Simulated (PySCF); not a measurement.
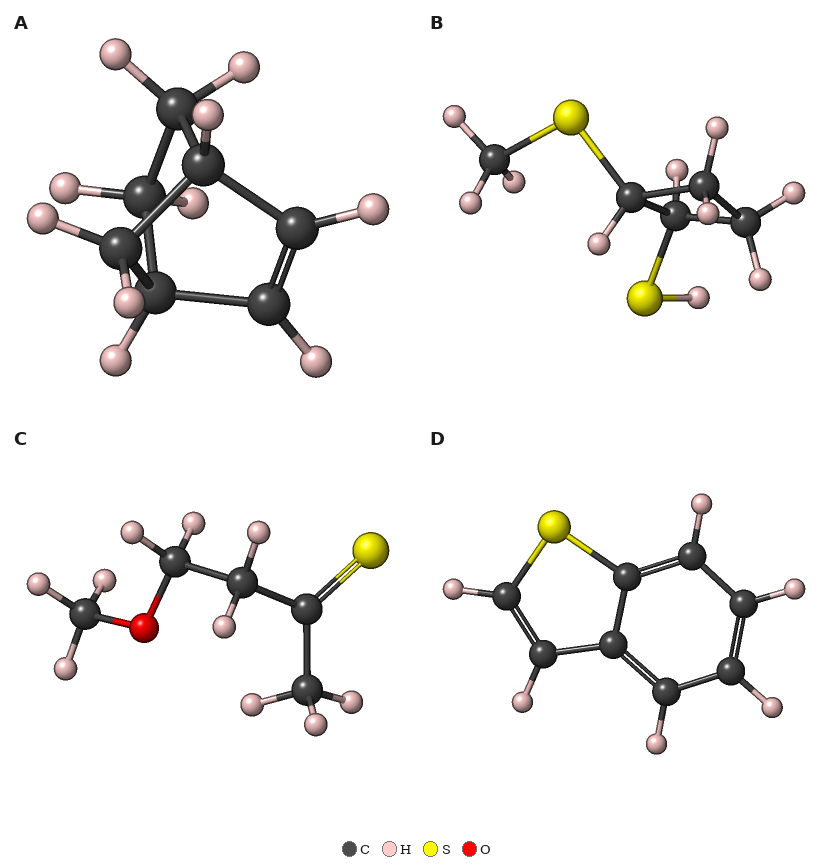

Figure drawn from computed geometries.

### Which panel belongs to which SMILES?
(1) c1ccc2sccc2c1
(2) C1=C[C@H]2CC[C@@H]1C2
(3) COCCC(C)=S
(4) CS[C@@H]1CC[C@H]1S

A is (2), B is (4), C is (3), D is (1).

Cost: 4 timed runs behind this (inputs of 15 to 17 atoms) took 38 to 52 s of wall time each, on one thread (processor not recorded).
